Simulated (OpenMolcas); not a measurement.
**Run report: CH2AlN, single-point calculation (part 1 of 3)**

The run: single-point calculation of CH2AlN, SMILES N#[C][AlH2]. Method and program: CASPT2/ANO-R1, sfX2C (OpenMolcas 26.06).

The geometry comes from this level: PBE0-D4/def2-TZVP.

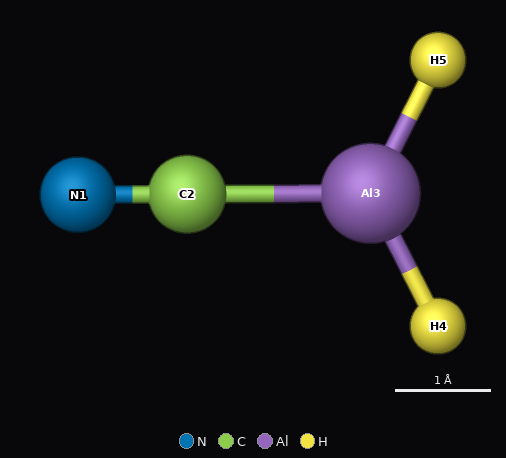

Fig. 1: The structure as given in the input (ball-and-stick view, seen on its broad side; atoms are numbered from 1 in the order of the input). Sticks mark near contacts.

Input file:
```
&GATEWAY
BasisSet
N.ANO-R1....
N1 1.382300 -1.346000 1.394200 angstrom
End of Basis
BasisSet
C.ANO-R1....
C2 0.714200 -0.698000 0.711800 angstrom
End of Basis
BasisSet
Al.ANO-R1....
Al3 -0.407200 0.390000 -0.434600 angstrom
End of Basis
BasisSet
H.ANO-R1....
H4 -1.629700 -0.322900 -1.120200 angstrom
H5 -0.009700 1.903200 -0.592600 angstrom
End of Basis
Finite
RX2C
&SEWARD
&RASSCF
FileOrb=$CurrDir/step2.RasOrb
Spin=1
Nactel=2 0 0
Inactive=13
Ras2=3
OrbListing=Few
&CASPT2
IPEA=0
Shift=0.2
```

Hardware: 1 thread of Intel Xeon @ 2.50GHz (Skylake/Cascade Lake), 96 GiB of memory available, shared host.

Launch command:
```bash
export MOLCAS_MEM=1860
pymolcas step12.input > step12.log
```

Log:
```
--- Start Module: gateway ---

                                              &GATEWAY

                       available to each process: 1.9 GB of memory, 1 thread

++    Symmetry information:
      ---------------------

                    Character Table for C1

                             E
                    a        1  x, y, xy, Rz, z, xz, Ry, yz, Rx, I
--

++    Basis set information:
      ----------------------

      Basis set label: N.ANO-R...3S2P1D.

      Electronic valence basis set:
      ------------------
      Associated Effective Charge   7.000000 au
      Associated Actual Charge      7.000000 au
      Nuclear Model: Finite nucleus - Gaussian distribution
        Gaussian exponent, Xi/bohr**(-2):  6.28656E+08

      Shell  nPrim  nBasis  Cartesian Spherical Contaminant
         s      13       3        X
         p       8       2        X
         d       4       1                 X

      Basis set label: C.ANO-R...3S2P1D.

      Electronic valence basis set:
      ------------------
      Associated Effective Charge   6.000000 au
      Associated Actual Charge      6.000000 au
      Nuclear Model: Finite nucleus - Gaussian distribution
        Gaussian exponent, Xi/bohr**(-2):  6.80775E+08

      Shell  nPrim  nBasis  Cartesian Spherical Contaminant
         s      12       3        X
         p       7       2        X
         d       3       1                 X

      Basis set label: AL.ANO-R...4S3P1D.

      Electronic valence basis set:
      ------------------
      Associated Effective Charge  13.000000 au
      Associated Actual Charge     13.000000 au
      Nuclear Model: Finite nucleus - Gaussian distribution
        Gaussian exponent, Xi/bohr**(-2):  4.43360E+08

      Shell  nPrim  nBasis  Cartesian Spherical Contaminant
         s      16       4        X
         p      11       3        X
         d       7       1                 X

      Basis set label: H.ANO-R...2S1P.

      Electronic valence basis set:
      ------------------
      Associated Effective Charge   1.000000 au
      Associated Actual Charge      1.000000 au
      Nuclear Model: Finite nucleus - Gaussian distribution
        Gaussian exponent, Xi/bohr**(-2):  2.12482E+09

      Shell  nPrim  nBasis  Cartesian Spherical Contaminant
         s       7       2        X
         p       4       1        X
--

++    Molecular structure info:
      -------------------------

                    ************************************************
                    **** Cartesian Coordinates / bohr, angstrom ****
                    ************************************************

     Center  Label                x              y              z                     x              y              z
        1      N1               2.612168      -2.543571       2.634656              1.382300      -1.346000       1.394200
        2      C2               1.349642      -1.319029       1.345107              0.714200      -0.698000       0.711800
        3      AL3             -0.769496       0.736993      -0.821275             -0.407200       0.390000      -0.434600
        4      H4              -3.079687      -0.610193      -2.116871             -1.629700      -0.322900      -1.120200
        5      H5              -0.018330       3.596527      -1.119852             -0.009700       1.903200      -0.592600

                    ***************************************
                    *    InterNuclear Distances / bohr    *
                    ***************************************

               1 N1            2 C2            3 AL3           4 H4            5 H5
    1 N1       0.000000
    2 C2       2.180920        0.000000
    3 AL3      5.843049        3.662129        0.000000
    4 H4       7.662387        5.666277        2.971609        0.000000
    5 H5       7.662680        5.666574        2.971587        5.297399        0.000000

                    *******************************************
                    *    InterNuclear Distances / angstrom    *
                    *******************************************

               1 N1            2 C2            3 AL3           4 H4            5 H5
    1 N1       0.000000
    2 C2       1.154093        0.000000
    3 AL3      3.092008        1.937915        0.000000
    4 H4       4.054761        2.998465        1.572508        0.000000
    5 H5       4.054915        2.998622        1.572496        2.803263        0.000000

                    **************************************
                    *    Valence Bond Angles / degree    *
                    **************************************
                          Atom centers                 Phi
                      4 H4       3 AL3      5 H5       126.08
--

            Nuclear Potential Energy             69.01415556 au

--- Stop Module: gateway /rc=_RC_ALL_IS_WELL_ ---

--- Start Module: seward ---

                                              &SEWARD

                       available to each process: 1.9 GB of memory, 1 thread

               SEWARD will generate:
                  Multipole Moment integrals up to order  2
                  Kinetic Energy integrals
                  Nuclear Attraction integrals (finite nuclei - Gaussian type)
                  One-Electron Hamiltonian integrals
                  Velocity integrals
                  Relativistic X2C integrals
                  Orbital angular momentum around (  0.5253  -0.5191   0.5021 )
                  Velocity quadrupole around (  0.5253  -0.5191   0.5021 )
                  Atomic mean-field integrals
                  Two-Electron Repulsion integrals

                   Integrals are discarded if absolute value <: 1.00E-14
                   Integral cutoff threshold is set to       <: 1.00E-16

            Nuclear Potential Energy             69.01415556 au

      Basis set specifications :
      Symmetry species         a
      Basis functions           56

--- Stop Module: seward /rc=_RC_ALL_IS_WELL_ ---
--- Module seward spent 5 seconds ---

--- Start Module: rasscf ---

                                              &RASSCF

                       available to each process: 1.9 GB of memory, 1 thread

      Header of the ONEINT file:
      --------------------------

      OrdInt status: non-squared

      Cartesian coordinates in angstrom:
      -----------------------------------------------------
      No.  Label        X            Y            Z
      -----------------------------------------------------
       1   N1         1.38230000  -1.34600000   1.39420000
       2   C2         0.71420000  -0.69800000   0.71180000
       3   AL3       -0.40720000   0.39000000  -0.43460000
       4   H4        -1.62970000  -0.32290000  -1.12020000
       5   H5        -0.00970000   1.90320000  -0.59260000
      -----------------------------------------------------
      Nuclear repulsion energy =   69.01415556

++    Wave function specifications:
      -----------------------------

      Number of closed shell electrons          26
      Number of electrons in active shells       2
      Max number of holes in RAS1 space          0
      Max nr of electrons in RAS3 space          0
      Number of inactive orbitals               13
      Number of active orbitals                  3
      Number of secondary orbitals              40
      Spin quantum number                      0.0
      State symmetry                             1
--

++    Orbital specifications:
      -----------------------

      Symmetry species                           1
                                                 a
      Frozen orbitals                            0
      Inactive orbitals                         13
      Active orbitals                            3
      RAS1 orbitals                              0
      RAS2 orbitals                              3
      RAS3 orbitals                              0
      Secondary orbitals                        40
      Deleted orbitals                           0
      Number of basis functions                 56
--

++    CI expansion specifications:
      ----------------------------

      Number of CSFs                             6
      Number of spin combinations                6
      Number of determinants                     9
      Number of root(s) required                 1
      Root chosen for geometry opt.              1
      CI root used                               1

      highest root included in the CI            1
      max. size of the explicit Hamiltonian      6
--

++    Optimization specifications:
      ----------------------------

      RASSCF algorithm: Conventional
      Maximum number of macro iterations       200
      Maximum number of SX iterations          100
      Threshold for RASSCF energy            1.000E-08
      Threshold for max MO rotation          1.000E-01
      Threshold for max BLB element          1.000E-04
      Level shift parameter                  5.000E-01
      Make Quasi-Newton update
--

      The MO-coefficients are taken from the file:
      step2.RasOrb
      Title: RASSCF average (pseudo-natural) orbitals

      Total molecular charge    0.00

      ************************************************************************************************************************
      *                                            Wave function control section                                             *
      ************************************************************************************************************************

                                         RASSCF iterations: Energy and convergence statistics
                                         ----------------------------------------------------

          iter iter root      energy       change     param      element    value   shift minimum  type update hh:mm:ss
 Nr of preliminary CI iterations:   1
        1   1    4    1  -335.90299786    0.00E+00  -2.14E-03    8  26 1 -7.31E-04*  0.04   0.00    SX    NO    0:00:00
        2   1    4    1  -335.90300006   -2.20E-06*  1.48E-03    8  29 1  1.77E-04*  0.04   0.00    SX    NO    0:00:00
        3   1    3    1  -335.90300010   -3.94E-08*  5.70E-04    8  29 1 -2.12E-04*  0.04   0.00    SX    NO    0:00:00
        4   1    3    1  -335.90300021   -1.09E-07*  5.34E-04    8  29 1  1.68E-04*  0.04   0.00    SX    NO    0:00:00
        5   1    3    1  -335.90300019    1.67E-08*  2.15E-04    8  29 1 -1.54E-04*  0.04   0.42    LS   YES    0:00:00
        6   1    3    1  -335.90300022   -2.70E-08*  3.23E-04   13  19 1  1.73E-05   0.04   2.50    LS   YES    0:00:00
        7   1    3    1  -335.90300021    1.09E-08* -4.25E-04    8  29 1  1.13E-04*  0.04   0.49    QN   YES    0:00:00
        8   1    3    1  -335.90300023   -1.77E-08* -3.22E-04   12  19 1  4.05E-05   0.04   0.85    QN   YES    0:00:00
        9   1    3    1  -335.90300023   -4.41E-09  -2.85E-04    8  29 1  1.39E-05   0.04   2.50    QN   YES    0:00:00
      Convergence after  9 iterations
       10   1    3    1  -335.90300023   -9.99E-10  -2.85E-04    8  29 1 -6.65E-06   0.04   2.50    QN   YES    0:00:00

      ************************************************************************************************************************
                                                      Wave function printout:
                       occupation of active orbitals, and spin coupling of open shells (u,d: Spin up or down)
      ************************************************************************************************************************

      Note: transformation to natural orbitals
      has been made, which may change the order of the CSFs.

      printout of CI-coefficients larger than  0.05 for root  1
      energy=    -335.903000
      conf/sym  111     Coeff  Weight
             1  200   0.98286 0.96601
             6  002  -0.18076 0.03267

      Natural orbitals and occupation numbers for root  1
      sym 1:   1.932012   0.002640   0.065348

      ************************************************************************************************************************
      *                                                    Final results                                                     *
      ************************************************************************************************************************

++    Final optimization conditions:
      ------------------------------

      Average CI energy                            -335.90300023
      RASSCF energy for state  1                   -335.90300023
      Super-CI energy                                -0.00000000
      RASSCF energy change                           -0.00000000
      Max change in MO coefficients              -2.847E-04
      Max non-diagonal density matrix element    -2.849E-04
      Maximum BLB matrix element                 -6.654E-06
      (orbital pair   8,  29 in symmetry   1)
      Norm of electronic gradient            2.699E-05
--

      Final state energy(ies):
      ------------------------

::    RASSCF root number  1 Total energy:   -335.90300023

++    Molecular orbitals:
      -------------------

      Pseudonatural active orbitals and approximate occupation numbers

      Molecular orbitals for symmetry species 1: a

      Orbital                 1         2         3         4         5         6         7         8         9        10
      Energy           -58.6682  -15.5787  -11.2436   -4.9877   -3.2813   -3.2810   -3.2804   -1.2119   -0.7008   -0.5759
      Occ. No.           2.0000    2.0000    2.0000    2.0000    2.0000    2.0000    2.0000    2.0000    2.0000    2.0000
```

Cost: the OpenMolcas run behind this (5 atoms in its input) took 8.4 s (wall time) on one thread of Intel Xeon Platinum 8259CL (Skylake/Cascade Lake). The machine was shared with other jobs.
